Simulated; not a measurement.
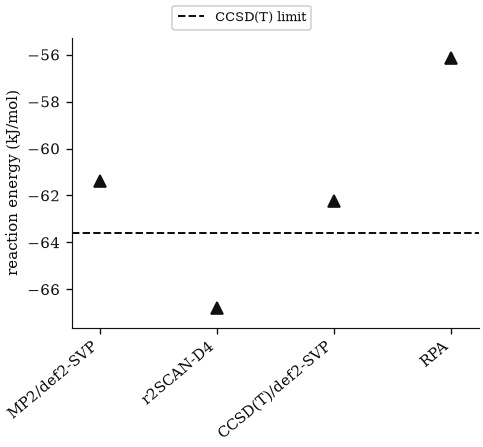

Electronic reaction energy of CH₅BrOSn (C[O][SnH2][Br]) + HCl (Cl) → SnH₂BrCl ([Cl][SnH2][Br]) + CH₄O (CO) (SMILES in brackets) at several levels (functionals in def2-TZVPP unless a basis is named), isolated molecules at PBE0-D4 triple-zeta geometries, minima by their frequencies, no zero-point or thermal terms. The line is frozen-core CCSD(T) at the basis limit (MP2 extrapolated from triple and quadruple zeta, plus CCSD(T) less MP2 in a smaller set). RPA holds a correlation term that converges slowly with the basis, so part of the distance to the limit is basis error. The distance of MP2/def2-SVP and CCSD(T)/def2-SVP to the limit includes basis error. Core potentials past Kr.

> Which level comes closest to the line (CCSD(T) limit), and which misses most?

Closest CCSD(T)/def2-SVP (−62.2 kJ/mol), against −63.6 kJ/mol; farthest RPA (−56.1 kJ/mol).

> Give the values.

```csv
level,kJ/mol,less CCSD(T) limit
MP2/def2-SVP,−61.4,2.2
r2SCAN-D4,−66.8,−3.2
CCSD(T)/def2-SVP,−62.2,1.3
RPA,−56.1,7.4
CCSD(T) limit,−63.6,0.0
```

Caveats: no scalar relativity up to krypton; outer-core shells are correlated without core-valence functions, which makes the correlated values less sure; spin-orbit coupling is left out, and with Sn it can shift these values; one conformer of each flexible molecule.
